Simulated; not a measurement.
System: Cu(100).

The structure is that after relaxation.

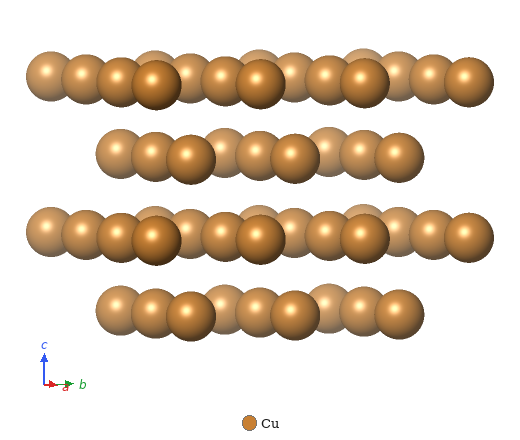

The structure (copper orange). 3×3×1 cells are drawn. Some periodic images of atoms are drawn too.

The cell holds 4 atoms: 4 Cu. Cell: a = 2.553 Å, b = 2.553 Å, c = 23.415 Å, α = 90.0°, β = 90.0°, γ = 90.0°. Vacuum lies along c.

```xyz
4
Lattice="2.5527 0.0000 0.0000 0.0000 2.5527 0.0000 0.0000 0.0000 23.4150" Properties=species:S:1:pos:R:3
Cu    1.2763    1.2763    9.0000
Cu    0.0000    0.0000   10.8050
Cu    1.2763    1.2763   12.6413
Cu    0.0000    0.0000   14.4180
```

Computed with an electronic-structure code: plane-wave DFT, PBE, built-in PAW. Run with cutoff 420 eV, 12×12×1 k-mesh, smearing width 0.1 eV, metal Cu, face 100, adsorbate Li, site hollow, 4 layers, coverage 0. Values taken over the cell's volume include its vacuum.

Running mean over 1.805 Å of the planar mean; the ramp of the sawtooth is left out.

Give the electron's electrostatic potential energy less the Fermi level against z at this level of theory.

In the vacuum the potential turns flat, and its height over the Fermi level, 4.58 eV, is the work function of the face beside that plateau.

Electron's electrostatic potential energy less the Fermi level against z:

```
z (Å)  electron's electrostatic potential energy less the Fermi level (eV)
    3                                                                 4.58
    4                                                                 4.58
    5                                                                 4.58
    6                                                                 4.54
    7                                                                 4.10
    8                                                                -1.44
    9                                                                -8.30
   10                                                                -8.72
   11                                                                -8.72
   12                                                                -8.55
   13                                                                -8.94
   14                                                                -8.80
   15                                                                -5.53
   16                                                                 3.08
   17                                                                 4.46
   18                                                                 4.56
   19                                                                 4.57
   20                                                                 4.57
```

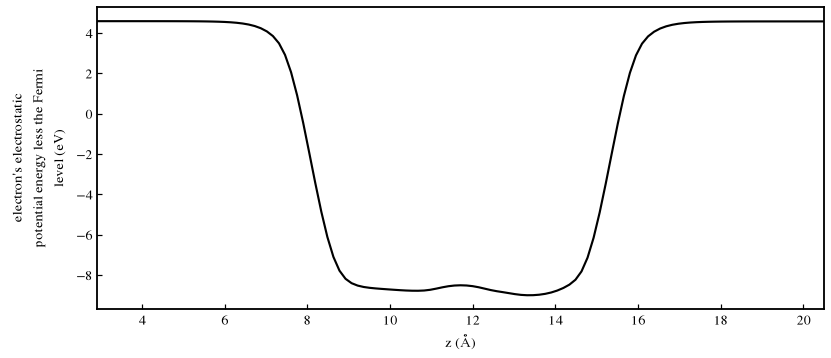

Electron's electrostatic potential energy less the Fermi level against z.

Wall times in the study that this comes from, which may hold more runs than are used here (PBE, cutoff 420 eV), all on 4 threads of Arm Neoverse V1, shared host:

| run | formula | atoms | k-mesh | wall time |
| --- | --- | --- | --- | --- |
| relaxation of atoms | Cu | 4 | 12×12×1 | 18 s |
| relaxation of atoms and DOS | LiCu16 | 17 | 6×6×1 | 3 min |

[Logs are printed without paths, hosts, clocks, repeated set-up lines and the standing remarks that a program may print on its own settings, such as how far it seeks lower states.]

[Hosts, paths, dates, database ids (printed as entryN), source tags and the programs' standing remarks are cut or masked in the printed files.]

[Maps of the electrostatic potential energy from the program leave out the sawtooth potential of an applied field or a dipole correction, so their vacuum need not be flat; planar profiles and work functions include it.]
